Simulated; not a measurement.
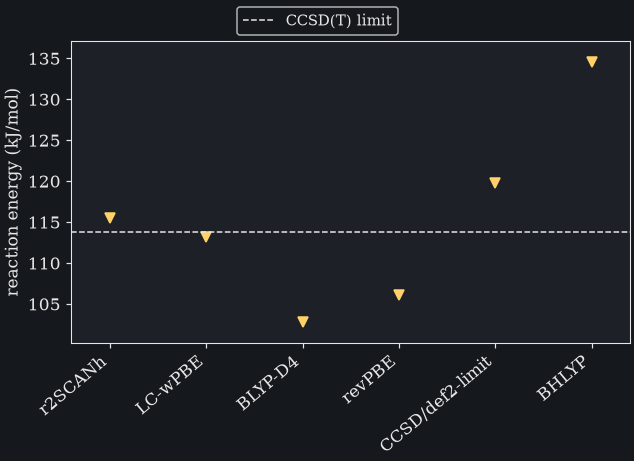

Electronic reaction energy of ZnGaH₂F ([F][Zn][GaH2]) + C₃H₇FO (CC(O)CF) → CH₂F₂Zn (F[CH2][Zn][F]) + C₂H₇GaO (C[CH](O)[GaH2]) (SMILES in brackets) at several levels (functionals in def2-TZVPP unless a basis is named), isolated molecules at PBE0-D4 triple-zeta geometries, minima by their frequencies, no zero-point or thermal terms. The line is frozen-core CCSD(T) at the basis limit (MP2 extrapolated from triple and quadruple zeta, plus CCSD(T) less MP2 in a smaller set). Choice of cores on heavy atoms: Zn/Cu 3s3p. No dispersion term is added to r2SCANh, LC-wPBE, revPBE and BHLYP.

> Which level comes closest to the line (CCSD(T) limit), and which misses most?

Closest LC-wPBE (113.2 kJ/mol), against 113.8 kJ/mol; farthest BHLYP (134.5 kJ/mol).

> Give the values.

```tsv
level	kJ/mol	less CCSD(T) limit
r2SCANh	115.5	1.7
LC-wPBE	113.2	−0.6
BLYP-D4	102.8	−11.0
revPBE	106.1	−7.7
CCSD/def2-limit	119.8	6.0
BHLYP	134.5	20.8
CCSD(T) limit	113.8	0.0
```

Caveats: no scalar relativity up to krypton; outer-core shells are correlated without core-valence functions, which makes the correlated values less sure; one conformer of each flexible molecule.
